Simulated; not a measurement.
## F on Ag(111): change of the work function

How does F on the fcc site change the work function of Ag(111) as the layer fills?

Calculated with an electronic-structure code; plane-wave DFT, PBE, built-in PAW.

### 1. Set-up

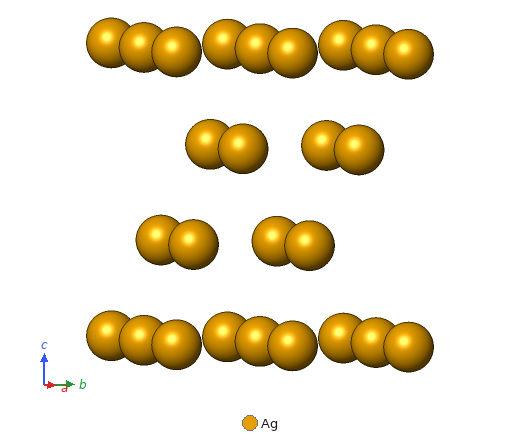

The starting structure, seen from the side, with the c axis up (silver orange). 2×2×1 cells are drawn. Some periodic images of atoms are drawn too.

The cell holds 4 atoms: 4 Ag. Its edges and angles: a = 2.892 Å, b = 2.892 Å, c = 25.084 Å, α = 90.0°, β = 90.0°, γ = 60.0°. Vacuum lies along c.

Coordinates:

```cif
data_structure
_symmetry_space_group_name_H-M 'P 1'
_symmetry_Int_Tables_number 1
_cell_length_a 2.8921
_cell_length_b 2.8921
_cell_length_c 25.0841
_cell_angle_alpha 90.000
_cell_angle_beta 90.000
_cell_angle_gamma 60.000
_cell_volume 181.70
loop_
_atom_site_label
_atom_site_type_symbol
_atom_site_fract_x
_atom_site_fract_y
_atom_site_fract_z
_atom_site_occupancy
Ag1 Ag 0.00000 0.00000 0.35879 1
Ag2 Ag 0.33333 0.33333 0.45293 1
Ag3 Ag 0.66667 0.66667 0.54707 1
Ag4 Ag 0.00000 0.00000 0.64121 1
```

### 2. The clean slab

The bare slab comes first, as the zero from which every change is counted. The two lowest layers are held at bulk places and the upper ones relax. The dipole correction removes the false field that a one-sided slab makes across the periodic vacuum, so each face gets a flat vacuum level of its own.

input.yaml

```yaml
crystal:
  lattice:
    - [2.8920667351, 0.0, 0.0]
    - [1.4460333675, 2.504603262, 0.0]
    - [0.0, 0.0, 25.084087803]
  atoms:
    - { symbol: Ag, position: [0.0, 0.0, 0.3587931947] }
    - { symbol: Ag, position: [0.3333333333, 0.3333333333, 0.4529310649] }
    - { symbol: Ag, position: [0.6666666667, 0.6666666667, 0.5470689351] }
    - { symbol: Ag, position: [0.0, 0.0, 0.6412068053] }
kpoints:
  mp_grid: { grid: [12, 12, 1] }
hamiltonian:
  xc: pbe
scf:
  occupations: { method: fermi_dirac, width: 0.1 }
  convergence: { dr2_threshold: 1.0e-08 }
efield:
  axis: 3
  dipole_correction: true
  ramp_position: 0.97
  ramp_width: 0.06
relax:
  f_tol: 0.02
  max_steps: 60
  constraints: [{ sites: [0, 1] }]
output:
  write_potential: true
  write_density: true
  volumetric_format: npy
```

Launch:

```console
dft run input.yaml --threads 4 --pin off --max-ram 16384MiB --backend cpu --events-out ev --progress --plain --runs-dir out
```

Numbers of over 12 decimals in the logs are rounded to 6 here.

Log:

```text
Engine: dft, aarch64-unknown-linux-gnu
Pseudopotentials: kind: paw
Pseudopotential: Ag, paw, valence charge 19, recommended cutoff 420 eV (normal), Ag.paw
Functional definition: PBE
  parameter kappa = 0.804
  parameter beta = 0.066725
  exchange = pbe_x(kappa = kappa, mu = beta*pi^2/3)
  correlation = pbe_c(beta = beta)
Crystal: 4 atoms, lattice volume = 181.696 Å³
Basis set: ecut = 420 eV, 3551 PW (Γ), exchange–correlation on 40×40×360 points (8 copies of the dense FFT grid, shifted against one another)
Bands: 46, of which v1, the nominal top of the filled ones, is band 38 counted from 1 (37 counted from 0)
Symmetry: 6 space group operations
k-points: 19 of 144 (time reversal used)
Non-local potential: Ag, projectors of the file, l = 0: 3, l = 1: 2, l = 2: 2, l = 3: 1
PAW form: soft (Blöchl's): semilocal exchange-correlation on the pseudo side does not see the compensation charge
PAW one-centre angular grid: Ag, 590 points (default); XC on 64 Gauss nodes
Initial density: superposition of atomic densities (neutral atoms: chi_scale 0, normalization atom), corrected by the library's trained network
Initial wavefunctions: pseudopotential atomic-orbital guess
Functional: x = pbe(κ = 0.804, μ = 0.219515), c = pbe(β = 0.066725)
SCF iter   1: F=—  HF=-30361.536039 eV  |F-HF|=—  |Δ(HF+E_count)|=         —  Δρ=1.43e-3  dr2=2.13e-2  ethr=1.77e-3  p=0.000 e·Å  D=4.57e-14 V/Å  ΔV_dip=-0.00 eV  dr2_dipole=1.51e-9  V_vac-E_F(+/−)=4.39/4.39 eV  ⟨swp⟩=7.4  Hψ=3672  notcnv=0  defer=12
efield: sawtooth ramp at fractional position 0.9700 (set: `efield.ramp_position`, or a place that a band, a saddle search or an elastic batch's reference lends), width 0.0600; the density the first Hamiltonian is built on has a dipole p = 0.000 e·Å; the dipole correction subtracts the counter field D = 4.57e-14 V/Å, which shifts the + side's vacuum level by -0.00 eV against the − side's; the planar-averaged density in the ramp window peaks in size at 3.3e-6 e/Å³
preconditioner: auto → LDOS  [metal: Δε(μ)=0.132 eV  Ē_g=9.346 eV  σ=0.100 eV  W_gap=0.32  n_scr=18 (ndim 8)  ℏωp=18.3 eV  f_vac=0.583  D(μ)=0.82/eV (n_scr^D=6)  β→1.0]
SCF iter   2: F=—  HF=-30361.540494 eV  |F-HF|=—  |Δ(HF+E_count)|=   4.46e-3  Δρ=1.71e-3  dr2=1.09e-2  ethr=2.80e-5  p=-0.000 e·Å  D=-9.70e-6 V/Å  ΔV_dip=0.00 eV  dr2_dipole=2.60e-10  V_vac-E_F(+/−)=4.43/4.43 eV  ⟨swp⟩=2.2  Hψ=1740  notcnv=0  defer=25
SCF iter   3: F=—  HF=-30361.538916 eV  |F-HF|=—  |Δ(HF+E_count)|=   1.58e-3  Δρ=5.15e-4  dr2=3.95e-4  ethr=1.43e-5  p=-0.000 e·Å  D=-2.40e-6 V/Å  ΔV_dip=0.00 eV  dr2_dipole=6.36e-10  V_vac-E_F(+/−)=4.45/4.45 eV  ⟨swp⟩=2.0  Hψ=1312  notcnv=0  defer=25
SCF iter   4: F=—  HF=-30361.538833 eV  |F-HF|=—  |Δ(HF+E_count)|=   8.26e-5  Δρ=7.08e-5  dr2=1.22e-5  ethr=5.20e-7  p=-0.000 e·Å  D=-1.66e-6 V/Å  ΔV_dip=0.00 eV  dr2_dipole=2.09e-10  V_vac-E_F(+/−)=4.45/4.45 eV  ⟨swp⟩=3.2  Hψ=1672  notcnv=0  defer=25
SCF iter   5: F=—  HF=-30361.538818 eV  |F-HF|=—  |Δ(HF+E_count)|=   1.50e-5  Δρ=2.65e-5  dr2=1.77e-6  ethr=1.60e-8  p=-0.000 e·Å  D=-4.26e-8 V/Å  ΔV_dip=0.00 eV  dr2_dipole=2.43e-12  V_vac-E_F(+/−)=4.45/4.45 eV  ⟨swp⟩=2.6  Hψ=1527  notcnv=0  defer=25
SCF iter   6: F=—  HF=-30361.538866 eV  |F-HF|=—  |Δ(HF+E_count)|=   4.84e-5  Δρ=9.20e-6  dr2=1.40e-7  ethr=2.33e-9  p=0.000 e·Å  D=9.11e-8 V/Å  ΔV_dip=-0.00 eV  dr2_dipole=3.10e-13  V_vac-E_F(+/−)=4.46/4.46 eV  ⟨swp⟩=2.1  Hψ=1220  notcnv=0  defer=25
SCF iter   7: F=—  HF=-30361.538866 eV  |F-HF|=—  |Δ(HF+E_count)|=   3.56e-8  Δρ=3.14e-6  dr2=2.09e-8  ethr=1.84e-10  p=0.000 e·Å  D=3.63e-8 V/Å  ΔV_dip=-0.00 eV  dr2_dipole=4.86e-13  V_vac-E_F(+/−)=4.46/4.46 eV  ⟨swp⟩=2.4  Hψ=1593  notcnv=0  defer=25
SCF iter   8: F=-30361.538866 eV  HF=-30361.538866 eV  |F-HF|=2.70e-9  |Δ(HF+E_count)|=   5.37e-9  Δρ=6.78e-7  dr2=5.63e-10  ethr=1.32e-11  p=-0.000 e·Å  D=-3.59e-9 V/Å  ΔV_dip=0.00 eV  dr2_dipole=3.26e-14  V_vac-E_F(+/−)=4.46/4.46 eV  ⟨swp⟩=8.7  Hψ=5215  notcnv=0
SCF 1 converged in 8 iterations: F = -30361.538866 eV  dr2 = 5.63e-10
  greatest PAW one-centre occupation: 1.000 electrons in one spin orbital (limit 2), on the Ag atom at site 1 (counted from 0), in its partial waves of l = 0
relax step   1: F+E_penalty+E_count = -30361.53886649 eV  Δ(F+E_penalty+E_count) = +0.000e0 eV  max|allowed force component| = 1.394e-1 eV/Å  Δτ_max = 0.0000 Å  (8 SCF iters, accepted)
Initial density: handed on by an earlier stage of this run
Initial wavefunctions: those handed on with the density
iter 1 solved again at ethr=1.65e-5 eV; its pass at ethr=3.10e-3 eV (dr2=1.25e-2 eV) is discarded
SCF iter   1: F=—  HF=-30361.545693 eV  |F-HF|=—  |Δ(HF+E_count)|=         —  Δρ=2.56e-3  dr2=1.12e-2  ethr=1.65e-5  p=-0.000 e·Å  D=-2.39e-8 V/Å  ΔV_dip=0.00 eV  dr2_dipole=8.08e-5  V_vac-E_F(+/−)=4.45/4.45 eV  ⟨swp⟩=2.0  Hψ=3443  notcnv=0  defer=33
efield: sawtooth ramp at fractional position 0.9700 (set: `efield.ramp_position`, or a place that a band, a saddle search or an elastic batch's reference lends), width 0.0600; the density the first Hamiltonian is built on has a dipole p = -0.000 e·Å; the dipole correction subtracts the counter field D = -2.39e-8 V/Å, which shifts the + side's vacuum level by +0.00 eV against the − side's; the planar-averaged density in the ramp window peaks in size at 6.5e-7 e/Å³
preconditioner: auto → LDOS  [metal: Δε(μ)=0.209 eV  Ē_g=9.267 eV  σ=0.100 eV  W_gap=0.48  n_scr=18 (ndim 8)  ℏωp=18.3 eV  f_vac=0.579  D(μ)=0.92/eV (n_scr^D=6)  β→1.0]
SCF iter   2: F=—  HF=-30361.545710 eV  |F-HF|=—  |Δ(HF+E_count)|=   1.70e-5  Δρ=2.20e-3  dr2=1.62e-2  ethr=1.47e-5  p=0.001 e·Å  D=1.26e-3 V/Å  ΔV_dip=-0.03 eV  dr2_dipole=1.53e-3  V_vac-E_F(+/−)=4.40/4.43 eV  ⟨swp⟩=2.1  Hψ=1485  notcnv=0  defer=33
SCF iter   3: F=—  HF=-30361.542220 eV  |F-HF|=—  |Δ(HF+E_count)|=   3.49e-3  Δρ=4.16e-4  dr2=3.20e-4  ethr=1.47e-5  p=-0.002 e·Å  D=-1.87e-3 V/Å  ΔV_dip=0.05 eV  dr2_dipole=4.02e-5  V_vac-E_F(+/−)=4.49/4.44 eV  ⟨swp⟩=2.0  Hψ=1399  notcnv=0  defer=33
SCF iter   4: F=—  HF=-30361.542196 eV  |F-HF|=—  |Δ(HF+E_count)|=   2.40e-5  Δρ=2.30e-4  dr2=1.11e-4  ethr=4.21e-7  p=-0.001 e·Å  D=-1.01e-3 V/Å  ΔV_dip=0.03 eV  dr2_dipole=2.24e-7  V_vac-E_F(+/−)=4.47/4.44 eV  ⟨swp⟩=2.2  Hψ=1528  notcnv=0  defer=33
SCF iter   5: F=—  HF=-30361.542168 eV  |F-HF|=—  |Δ(HF+E_count)|=   2.84e-5  Δρ=3.25e-5  dr2=3.43e-6  ethr=1.46e-7  p=-0.001 e·Å  D=-1.14e-3 V/Å  ΔV_dip=0.03 eV  dr2_dipole=7.57e-7  V_vac-E_F(+/−)=4.47/4.44 eV  ⟨swp⟩=2.0  Hψ=1327  notcnv=0  defer=33
SCF iter   6: F=—  HF=-30361.542212 eV  |F-HF|=—  |Δ(HF+E_count)|=   4.44e-5  Δρ=1.26e-5  dr2=3.00e-7  ethr=4.51e-9  p=-0.001 e·Å  D=-1.17e-3 V/Å  ΔV_dip=0.03 eV  dr2_dipole=8.95e-9  V_vac-E_F(+/−)=4.47/4.44 eV  ⟨swp⟩=2.0  Hψ=1297  notcnv=0  defer=33
SCF iter   7: F=—  HF=-30361.542212 eV  |F-HF|=—  |Δ(HF+E_count)|=   9.42e-8  Δρ=3.85e-6  dr2=3.53e-8  ethr=3.94e-10  p=-0.001 e·Å  D=-1.17e-3 V/Å  ΔV_dip=0.03 eV  dr2_dipole=3.57e-12  V_vac-E_F(+/−)=4.47/4.44 eV  ⟨swp⟩=2.0  Hψ=1501  notcnv=0  defer=33
SCF iter   8: F=-30361.542212 eV  HF=-30361.542212 eV  |F-HF|=3.05e-9  |Δ(HF+E_count)|=   2.53e-8  Δρ=8.96e-7  dr2=1.20e-9  ethr=1.32e-11  p=-0.001 e·Å  D=-1.16e-3 V/Å  ΔV_dip=0.03 eV  dr2_dipole=2.29e-11  V_vac-E_F(+/−)=4.47/4.44 eV  ⟨swp⟩=9.0  Hψ=5321  notcnv=0
SCF 2 converged in 8 iterations: F = -30361.542212 eV  dr2 = 1.20e-9
relax step   2: F+E_penalty+E_count = -30361.54221216 eV  Δ(F+E_penalty+E_count) = -3.346e-3 eV  max|allowed force component| = 5.879e-2 eV/Å  Δτ_max = 0.1208 Å  (8 SCF iters, accepted)
SCF iter   1: F=—  HF=-30361.543977 eV  |F-HF|=—  |Δ(HF+E_count)|=         —  Δρ=9.71e-4  dr2=1.77e-3  ethr=2.01e-5  p=-0.001 e·Å  D=-1.16e-3 V/Å  ΔV_dip=0.03 eV  dr2_dipole=5.25e-5  V_vac-E_F(+/−)=4.48/4.45 eV  ⟨swp⟩=3.8  Hψ=2048  notcnv=0  defer=33
efield: sawtooth ramp at fractional position 0.9700 (set: `efield.ramp_position`, or a place that a band, a saddle search or an elastic batch's reference lends), width 0.0600; the density the first Hamiltonian is built on has a dipole p = -0.001 e·Å; the dipole correction subtracts the counter field D = -1.16e-3 V/Å, which shifts the + side's vacuum level by +0.03 eV against the − side's; the planar-averaged density in the ramp window peaks in size at 7.8e-7 e/Å³
preconditioner: auto → LDOS  [metal: Δε(μ)=0.206 eV  Ē_g=9.288 eV  σ=0.100 eV  W_gap=0.47  n_scr=18 (ndim 8)  ℏωp=18.3 eV  f_vac=0.581  D(μ)=0.89/eV (n_scr^D=6)  β→1.0]
SCF iter   2: F=—  HF=-30361.544031 eV  |F-HF|=—  |Δ(HF+E_count)|=   5.33e-5  Δρ=9.28e-4  dr2=2.53e-3  ethr=2.33e-6  p=-0.002 e·Å  D=-1.70e-3 V/Å  ΔV_dip=0.04 eV  dr2_dipole=3.84e-5  V_vac-E_F(+/−)=4.50/4.46 eV  ⟨swp⟩=2.7  Hψ=1897  notcnv=0  defer=33
SCF iter   3: F=—  HF=-30361.543457 eV  |F-HF|=—  |Δ(HF+E_count)|=   5.73e-4  Δρ=1.90e-4  dr2=6.10e-5  ethr=2.33e-6  p=-0.001 e·Å  D=-6.14e-4 V/Å  ΔV_dip=0.02 eV  dr2_dipole=4.87e-6  V_vac-E_F(+/−)=4.47/4.45 eV  ⟨swp⟩=2.0  Hψ=1396  notcnv=0  defer=33
SCF iter   4: F=—  HF=-30361.543444 eV  |F-HF|=—  |Δ(HF+E_count)|=   1.35e-5  Δρ=8.92e-5  dr2=1.40e-5  ethr=8.03e-8  p=-0.001 e·Å  D=-8.67e-4 V/Å  ΔV_dip=0.02 eV  dr2_dipole=8.57e-9  V_vac-E_F(+/−)=4.47/4.45 eV  ⟨swp⟩=2.5  Hψ=1546  notcnv=0  defer=33
SCF iter   5: F=—  HF=-30361.543441 eV  |F-HF|=—  |Δ(HF+E_count)|=   2.96e-6  Δρ=1.46e-5  dr2=9.74e-7  ethr=1.84e-8  p=-0.001 e·Å  D=-8.27e-4 V/Å  ΔV_dip=0.02 eV  dr2_dipole=2.55e-7  V_vac-E_F(+/−)=4.47/4.45 eV  ⟨swp⟩=2.0  Hψ=1332  notcnv=0  defer=33
SCF iter   6: F=—  HF=-30361.543462 eV  |F-HF|=—  |Δ(HF+E_count)|=   2.13e-5  Δρ=4.76e-6  dr2=6.36e-8  ethr=1.28e-9  p=-0.001 e·Å  D=-8.00e-4 V/Å  ΔV_dip=0.02 eV  dr2_dipole=9.83e-9  V_vac-E_F(+/−)=4.47/4.45 eV  ⟨swp⟩=2.0  Hψ=1200  notcnv=0  defer=33
SCF iter   7: F=—  HF=-30361.543462 eV  |F-HF|=—  |Δ(HF+E_count)|=   2.79e-8  Δρ=1.89e-6  dr2=1.05e-8  ethr=1.32e-11  p=-0.001 e·Å  D=-7.97e-4 V/Å  ΔV_dip=0.02 eV  dr2_dipole=1.56e-11  V_vac-E_F(+/−)=4.47/4.45 eV  ⟨swp⟩=9.1  Hψ=5612  notcnv=0
SCF iter   8: F=-30361.543462 eV  HF=-30361.543462 eV  |F-HF|=1.14e-9  |Δ(HF+E_count)|=   4.16e-9  Δρ=4.66e-7  dr2=2.72e-10  ethr=1.32e-11  p=-0.001 e·Å  D=-7.96e-4 V/Å  ΔV_dip=0.02 eV  dr2_dipole=1.28e-13  V_vac-E_F(+/−)=4.47/4.45 eV  ⟨swp⟩=8.2  Hψ=5047  notcnv=0
SCF 3 converged in 8 iterations: F = -30361.543462 eV  dr2 = 2.72e-10
relax step   3: F+E_penalty+E_count = -30361.54346218 eV  Δ(F+E_penalty+E_count) = -1.250e-3 eV  max|allowed force component| = 3.526e-3 eV/Å  Δτ_max = 0.0437 Å  (8 SCF iters, accepted)
NSCF: frozen V_eff on 19 k-points
the band table was solved once a step of the walk had ended and its energy, with any forces and stress, was formed, with the checks that follow a solve (4634 applications of the Hamiltonian). They found nothing against the state; the energy, forces and stress were not computed again (output.eigenvalues in the input reference)
SCF converged after 8 iterations
Free energy (F): -30361.543462 eV
Harris-Foulkes:  -30361.543462 eV  (|F-HF|=1.14e-9)
Internal energy: -30361.511446 eV  (E = F + TS)
E sigma→0 (E₀):  -30361.527454 eV
Entropy (-TS):   -0.032016 eV (-8.004 meV/atom)
Fermi energy:    3.774940 eV
Dipole field:    D = -0.000797 V/Å  (p = -0.000800 e·Å, saw-weighted, corrected)
Work function:   Φ+ = 4.4694 eV   Φ− = 4.4494 eV
Levels:          The Fermi level and band energies are counted from a zero that moves with the ramp; work functions are not
--- Per-component energies (eV) ---
  E_band       = -1960.547772
  E_kinetic    = 2109.099074
  E_local      = -128020.276721  (includes V_loc(G=0)·N_el)
  E_nonlocal   = 320.756909
  E_hartree    = 63107.808712
  E_xc         = -738.272181
  E_vxc        = -937.843934  (∫ρ·V_xc dr)
  E_paw        = -15609.056264  (= ΣΔE_a)
  E_vpaw       = -1647.903651  (= ΣTr[D̂ρ^β])
  E_aug_tail   = 0.001306  (compensation charges beyond the density's cutoff)
  E_efield     = 0.000000  (sawtooth field / dipole correction)
  E_vefield    = 0.001582  (∫n·V_field dr)
  E_ewald      = 48468.427718
  E_smearing   = -0.032016  (= −TS)
  E_closure    = -0.000000  (closes the sum)
  Σ components = -30361.543462   (vs F -30361.543462, Δ=0.00e0)
--- Forces (eV/Å), atoms counted from 1 ---
  atom   1  Ag    -0.00000000     0.00000000    -0.13252267
  atom   2  Ag     0.00000000    -0.00000000     0.12981901
  atom   3  Ag    -0.00000000    -0.00000000     0.00352623
  atom   4  Ag    -0.00000000     0.00000000    -0.00082127
  max |Σ_I F_I| component: 1.31e-6 eV/Å
--- Band table (eV; the first three rows and the last of 19) ---
  k-point 0: bands = [... 34 lower, 0.3804, 0.4880, 0.4880, 0.7234, 0.7234, 2.7357, 3.9494, 7.7601, ... 4 higher]
  k-point 1: bands = [... 34 lower, 0.3192, 0.4035, 0.4876, 0.7293, 1.0045, 3.0032, 4.3438, 7.8970, ... 4 higher]
  k-point 2: bands = [... 34 lower, 0.1786, 0.4121, 0.4831, 0.7430, 1.5725, 3.6517, 5.3129, 8.3086, ... 4 higher]
  k-point 18: bands = [... 34 lower, 0.6631, 0.6714, 7.1502, 7.3285, 7.3357, 8.0731, 8.0825, 8.4313, ... 4 higher]
--- Relaxed structure (3 steps of the walk, 3 accepted, 0 SCFs on fresh bases) ---
  F+E_penalty+E_count = -30361.54346218 eV   max|allowed force component| = 3.526e-3 eV/Å
  atoms:
    - { symbol: Ag, position: [0.0, 0.0, 0.3587931947] }
    - { symbol: Ag, position: [0.333333, 0.333333, 0.452931] }
    - { symbol: Ag, position: [0.666667, 0.666667, 0.548158] }
    - { symbol: Ag, position: [2.5445411143007138e-18, -1.1400014308197316e-18, 0.644283] }
```

Run time: 11 s. Hardware: 4 threads of Arm Neoverse V1, shared host; peak memory 0.51 GiB.

Relaxation path:

| step | energy less that of the first step (eV) | largest force component (eV/Å) |
| --- | --- | --- |
| 1 | 0.0000 | 0.1394 |
| 2 | -0.0033 | 0.0588 |
| 3 | -0.0046 | 0.0035 |

Forces are held to the 6 operations that the run works with; a distortion that breaks them can't arise in this run.

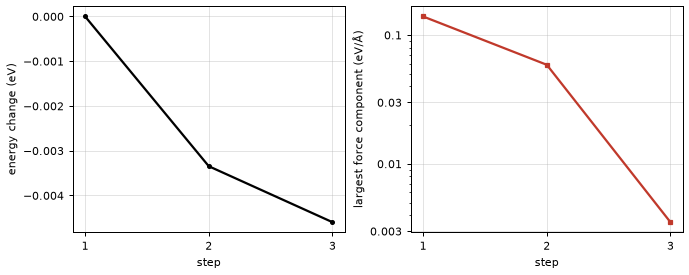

Energy and largest force along the relaxation.

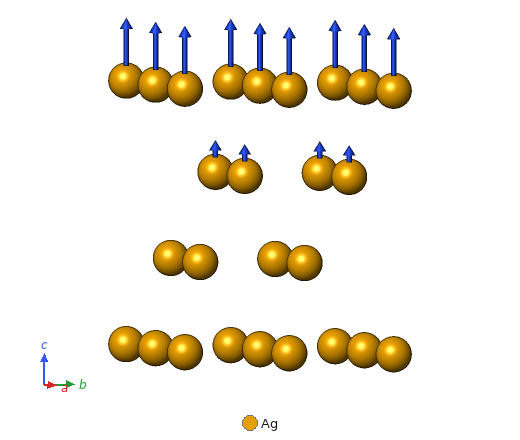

Displacements in the relaxation, exaggerated; the longest in the cell stands for 0.08 Å. 2×2×1 cells are drawn. Some periodic images of atoms are drawn too.

The atoms that moved most (Å):

| atom | dx | dy | dz | length |
| --- | --- | --- | --- | --- |
| Ag4 | 0.000 | 0.000 | 0.077 | 0.077 |
| Ag3 | 0.000 | 0.000 | 0.027 | 0.027 |

Final coordinates:

```xyz
4
Lattice="2.8921 0.0000 0.0000 1.4460 2.5046 0.0000 0.0000 0.0000 25.0841" Properties=species:S:1:pos:R:3
Ag    0.0000    0.0000    9.0000
Ag    1.4460    0.8349   11.3614
Ag    2.8921    1.6697   13.7500
Ag    0.0000    0.0000   16.1612
```

Numbers from this step:

```yaml
energy_at_zero_smearing: -30361.5275 eV
work_function_upper_face: 4.469 eV
dipole_along_the_normal: -8.00e-4 e·Å
```

Running mean over 2.361 Å of the planar mean; the ramp of the sawtooth is left out. Electron's electrostatic potential energy less the Fermi level against z:

| z (Å) | electron's electrostatic potential energy less the Fermi level (eV) |
| --- | --- |
| 4 | 4.45 |
| 5 | 4.44 |
| 6 | 4.38 |
| 7 | 3.48 |
| 8 | -2.25 |
| 9 | -5.85 |
| 10 | -6.03 |
| 11 | -6.05 |
| 12 | -5.92 |
| 13 | -5.89 |
| 14 | -5.97 |
| 15 | -5.68 |
| 16 | -5.86 |
| 17 | -3.28 |
| 18 | 2.97 |
| 19 | 4.36 |
| 20 | 4.46 |
| 21 | 4.47 |
| 22 | 4.47 |

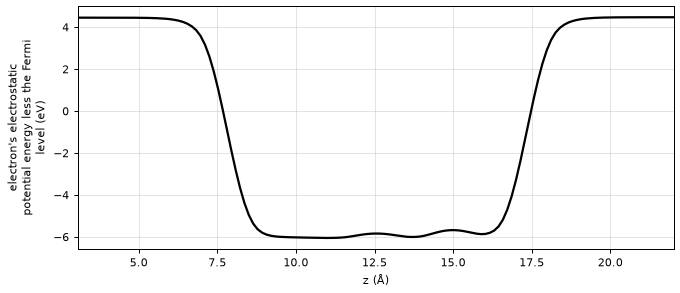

Electron's electrostatic potential energy less the Fermi level, plotted against z.

The relaxation took 3 steps and lowered the energy by 0.0046 eV; the largest force on the free atoms ends at 0.0035 eV/Å.

The work function of the upper face is 4.47 eV.

(Continued in part 2 of 4.)

[Logs are printed without paths, hosts, clocks, repeated set-up lines and the standing remarks that a program may print on its own settings, such as how far it seeks lower states.]

[Hosts, paths, dates, database ids (printed as entryN), source tags and the programs' standing remarks are cut or masked in the printed files.]

[Maps of the electrostatic potential energy from the program leave out the sawtooth potential of an applied field or a dipole correction, so their vacuum need not be flat; planar profiles and work functions include it.]
